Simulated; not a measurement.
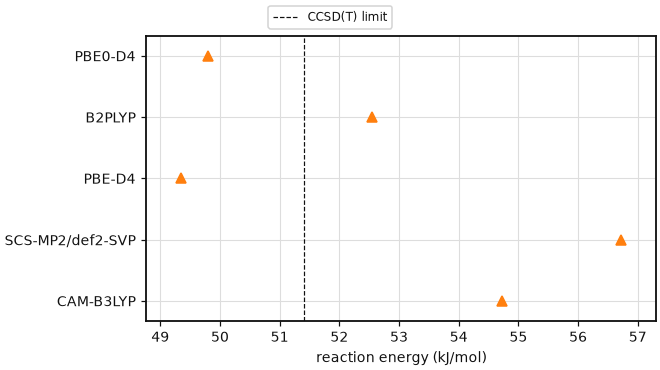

Electronic reaction energy of AlSiH₄OF (O[SiH2][AlH][F]) + H₂O (O) → AlSiH₅O₂ ([OH][AlH][SiH2]O) + HF (F) (SMILES in brackets) at several levels (functionals in def2-TZVPP unless a basis is named), isolated molecules at PBE0-D4 triple-zeta geometries, minima by their frequencies, no zero-point or thermal terms. The line is frozen-core CCSD(T) at the basis limit (MP2 extrapolated from triple and quadruple zeta, plus CCSD(T) less MP2 in a smaller set). B2PLYP holds a correlation term that converges slowly with the basis, so part of the distance to the limit is basis error. No dispersion term is added to B2PLYP and CAM-B3LYP. The distance of SCS-MP2/def2-SVP to the limit includes basis error.

Q: Which level comes closest to the line (CCSD(T) limit), and which misses most?

A: Closest B2PLYP (52.6 kJ/mol), against 51.4 kJ/mol; farthest SCS-MP2/def2-SVP (56.7 kJ/mol).

Q: What range do the values span, the line included?

A: From 49.4 kJ/mol (PBE-D4) to 56.7 kJ/mol (SCS-MP2/def2-SVP).

Known limits of this run: one conformer of each flexible molecule.
